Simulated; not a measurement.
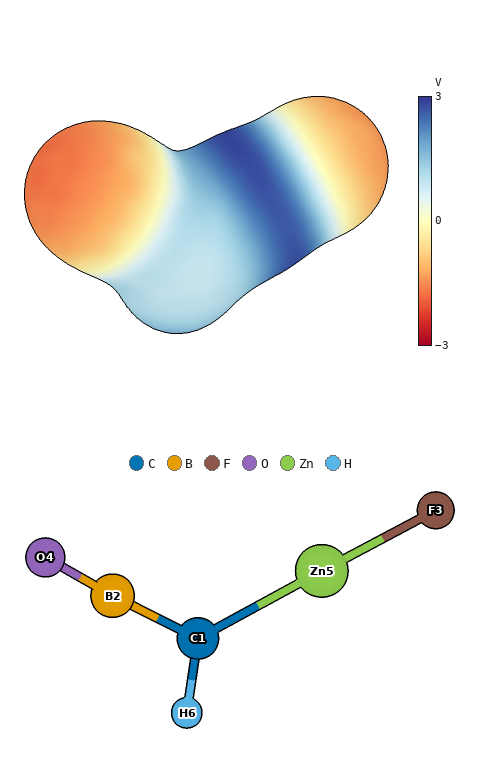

The picture shows: CHBFOZn (SMILES O=B[CH][Zn][F]) (doublet). The electrostatic potential painted on the density surface at 0.002 e/bohr³, seen at a tilt; the colour scale runs from red (negative) to blue (positive). The bare structure is drawn below in the same view.

Geometry: B3LYP/6-31G*.

Method: isolated molecule in a Gaussian basis; Kohn-Sham density functional theory, functional PBE0.

```xyz
6

C    -1.6269    0.7433    0.6050
B    -3.0866    1.0243    0.7471
F     0.9050    2.2774    2.6294
O    -4.2654    1.2883    0.9036
Zn   -0.3132    1.5500    1.6675
H    -1.3198    0.0303   -0.1595
```

Which sites attract a positive test charge, and which a negative one?

Answer. A positive charge is drawn to the negative regions and a negative charge to the positive ones. The most negative region (about −1.7 V) lies over O4, the most positive (about +2.9 V) over Zn5. O4 is a likely acceptor of a hydrogen bond.

Run time: the run behind this (6 atoms in its input) took 6.3 s of wall time on 2 threads of Intel Xeon 6975P-C (Granite Rapids). The host was shared with other jobs. The program was a development build.
